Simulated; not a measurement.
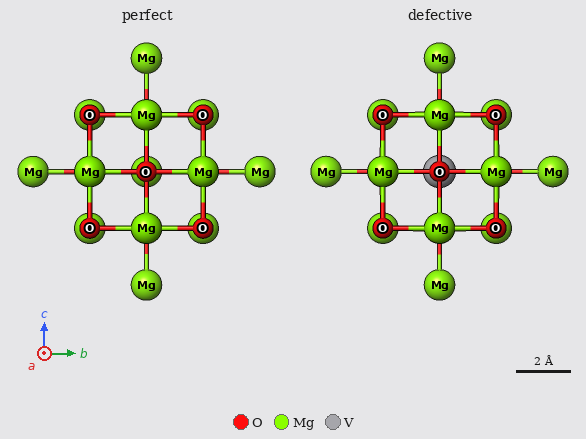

Left: perfect MgO. Right: the same region with one point defect, after relaxing the atoms in a supercell of 64 sites. Style: ball-and-stick. Shown: the atoms within 4.6 Å of one point, in a slice 5.0 Å thick across the line of sight, along the a axis.

Theory: DFT, PBEsol, PAW, plane waves. (plane-wave cutoff 420 eV; k-point mesh 1 × 1 × 1; mesh shifted by (0.25, 0.25, 0.25); collinear spin) Fermi-Dirac smearing of 0.01 eV. The axes drawn are those of the host's conventional cell.

Q: What kind of defect was made?

A: A magnesium atom is replaced by vanadium.

The charge state of the cell is 0.

Q: What does the relaxation do around it?

A: In the host the Mg atom has 6 O at 2.11 Å; the V atom ends with 6 O at 2.13 Å. Of the host's atoms, an oxygen atom moves furthest from its site, by 0.03 Å. The cell's net moment is 3.00 μB.

Limits of the set-up: the periodic images lie only 8.4 Å apart, so the values are limited by the cell's size.

A run of the PBEsol relaxation behind this (64 atoms in its input) took 3.9 s of wall time on one NVIDIA GB200 GPU, with 8 threads of Arm Neoverse V2. The machine was shared, and the program was a development build.
